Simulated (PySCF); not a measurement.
Run report: Si4NH11O, NMR shielding calculation

The run: NMR shielding calculation of Si4NH11O. Method and program: GIAO PBE0/pcSseg-1 NMR shielding, non-relativistic, gas phase (PySCF 2.14.0).

The geometry comes from this level: GFN2-xTB. Figures and captions count atoms from 1; the log counts them from 0 in places.

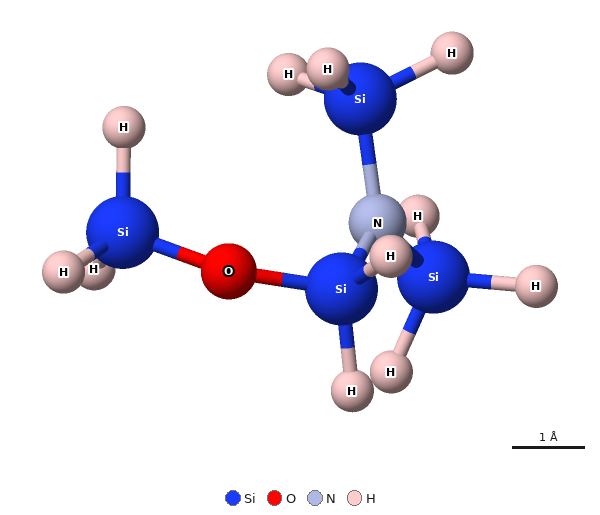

Figure 1. The structure (ball-and-stick view, seen at a tilt). Bond lengths as drawn: H–Si 1.46 to 1.47 Å, N–Si 1.74 Å and O–Si 1.62 Å.

Input
```
{"job": {"kind": "nmr", "xc": "PBE0", "basis": "pcSseg-1"}, "charge": 0, "multiplicity": 1}
Si     2.828197     0.046309     0.107894
O      1.646389    -0.194402    -0.971356
Si     0.107065    -0.406878    -1.418888
N     -0.960424    -0.049376    -0.095293
Si    -2.137116    -1.208755     0.454672
Si    -0.875592     1.516816     0.663716
H      2.731898    -0.958724     1.167179
H      4.041791    -0.114175    -0.691476
H      2.698490     1.397250     0.656059
H     -0.104725     0.530226    -2.518450
H     -0.029928    -1.810381    -1.783002
H     -2.455445    -0.896790     1.848463
H     -1.571645    -2.553435     0.349102
H     -3.340291    -1.103789    -0.379803
H      0.013486     2.375070    -0.115305
H     -0.372413     1.357314     2.032538
H     -2.226736     2.085751     0.684040
```

The first line tells a small driver script what to run in PySCF; the rest is the geometry in Å.

Run on 1 CPU thread, shared host.

Launch command:
```bash
OMP_NUM_THREADS=1 python <driver script> task.json out
```

Log
```
coarse grid: 15464 points
cycle   1  E = -1293.8133534041  dE =  3.583e-01  |g| = 8.501e-01  |ddm| = 3.749e+00
cycle   2  E = -1293.5877223944  dE =  2.256e-01  |g| = 1.359e+00  |ddm| = 1.790e+00
cycle   3  E = -1293.9412093118  dE = -3.535e-01  |g| = 8.292e-02  |ddm| = 1.301e+00
cycle   4  E = -1293.9422726869  dE = -1.063e-03  |g| = 4.312e-02  |ddm| = 1.077e-01
cycle   5  E = -1293.9425703820  dE = -2.977e-04  |g| = 1.592e-02  |ddm| = 4.001e-02
cycle   6  E = -1293.9426255055  dE = -5.512e-05  |g| = 1.297e-03  |ddm| = 1.641e-02
cycle   7  E = -1293.9426258914  dE = -3.859e-07  |g| = 3.309e-04  |ddm| = 1.828e-03
final grid: 129000 points
cycle   8  E = -1293.9829158013  dE = -9.540e-06  |g| = 7.953e-03  |ddm| = 1.591e-02
cycle   9  E = -1293.9828957155  dE =  2.009e-05  |g| = 1.303e-02  |ddm| = 1.450e-02
cycle  10  E = -1293.9829267926  dE = -3.108e-05  |g| = 3.937e-04  |ddm| = 9.366e-03
cycle  11  E = -1293.9829268151  dE = -2.251e-08  |g| = 1.649e-04  |ddm| = 4.389e-04
cycle  12  E = -1293.9829268204  dE = -5.254e-09  |g| = 3.350e-05  |ddm| = 1.487e-04
cycle  13  E = -1293.9829268206  dE = -2.101e-10  |g| = 6.834e-06  |ddm| = 3.816e-05
```

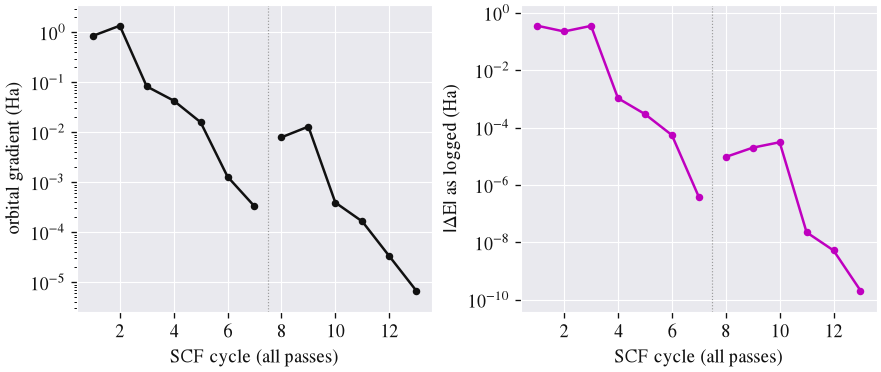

Figure 2. Convergence of the self-consistent field: orbital gradient and size of the energy change against the SCF cycle. The dotted line marks the change from a coarse to the final integration grid. The first 7 cycles use a coarse grid, the final grid takes over at cycle 8, and the field converges after 13 cycles in all.

```
converged SCF energy = -1293.9829268206

GIAO shielding tensors (ppm)
atom      isotropic    diamagn.    paramagn.     s11        s22        s33       span
  0 Si     393.456     880.035    -486.579    355.528    362.033    462.807    107.280
  1 O      299.529     401.007    -101.478    236.464    292.779    369.343    132.880
  2 Si     381.523     881.833    -500.310    368.128    381.631    394.810     26.682
  3 N      257.675     335.086     -77.411    209.423    274.971    288.630     79.207
  4 Si     400.213     880.592    -480.379    360.886    374.506    465.245    104.359
  5 Si     402.013     881.762    -479.748    363.292    382.628    460.120     96.828
  6 H       26.543      30.591      -4.048     23.218     25.190     31.222      8.003
  7 H       26.532      28.307      -1.775     22.874     24.627     32.094      9.220
  8 H       26.501      30.572      -4.071     22.892     25.918     30.694      7.803
  9 H       26.702      30.514      -3.812     22.958     24.966     32.182      9.224
 10 H       26.740      30.945      -4.205     22.768     25.687     31.765      8.996
 11 H       26.911      29.675      -2.764     23.438     25.516     31.778      8.340
 12 H       26.887      30.131      -3.245     23.288     25.581     31.791      8.502
 13 H       26.948      28.890      -1.942     22.969     24.820     33.054     10.085
 14 H       26.865      31.421      -4.556     23.554     26.018     31.024      7.470
 15 H       26.931      31.490      -4.558     23.675     24.989     32.130      8.455
 16 H       26.917      29.869      -2.952     23.242     24.889     32.621      9.379
```

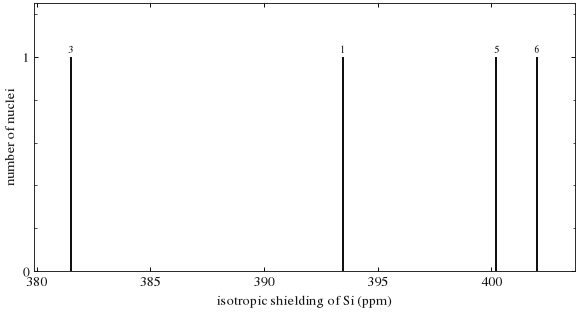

Figure 3. Isotropic shieldings of the silicon nuclei in this fixed geometry, labelled by atom number; shielding grows to the right, so chemical shift grows to the left. The least shielded is Si3 (381.5 ppm), the most shielded Si6 (402.0 ppm).

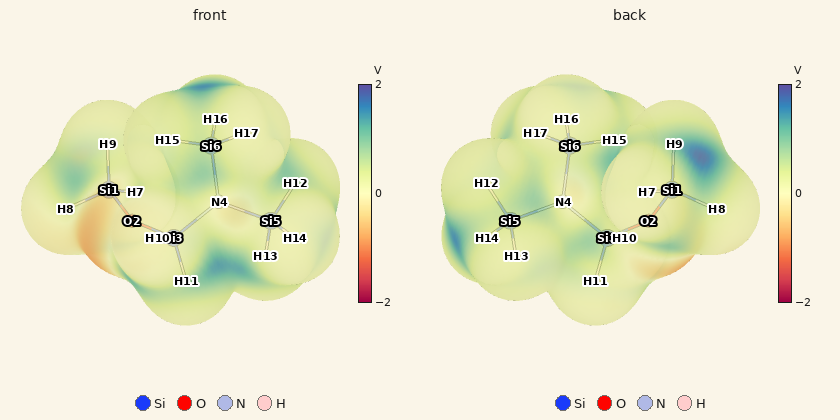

Figure 4. The electrostatic potential painted on the density surface at 0.002 e/bohr³, seen at a tilt and from behind; red is negative and blue positive. A positive charge is drawn to the negative regions and a negative charge to the positive ones. Its dipole moment is 0.59 D.

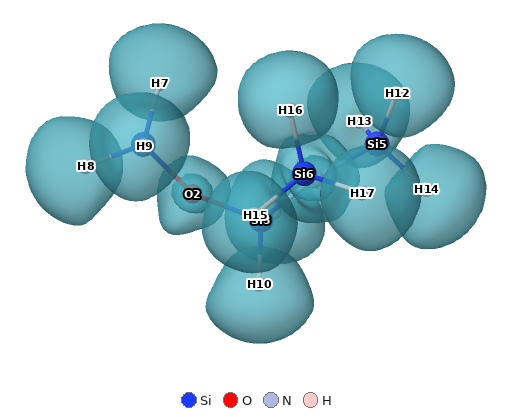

Figure 5. Isosurface of the electron localisation function at 0.75 (cyan), seen from the side. Core shells and regions of very low density are left out. Values along the shortest contacts: Si–O (1.62 Å): the ELF peaks at about 0.85 between the atoms, which marks a polar covalent bond. Si–N (1.74 Å): the ELF peaks at about 0.90 between the atoms (a shared but strongly polarised pair).

Results in brief

```tsv
quantity	value
outcome	converged
total energy	−1293.982927 hartree
HOMO	−7.67 eV
LUMO	−0.05 eV
dipole moment	0.59 D
isotropic shielding, Si	381.5 to 402.0 ppm
isotropic shielding, O	299.5 ppm
isotropic shielding, N	257.7 ppm
isotropic shielding, H	26.5 to 26.9 ppm
wall time	29 s
peak memory	0.83 GiB
```

Hardware used: one thread of Arm Neoverse V2. The machine was shared with other jobs.
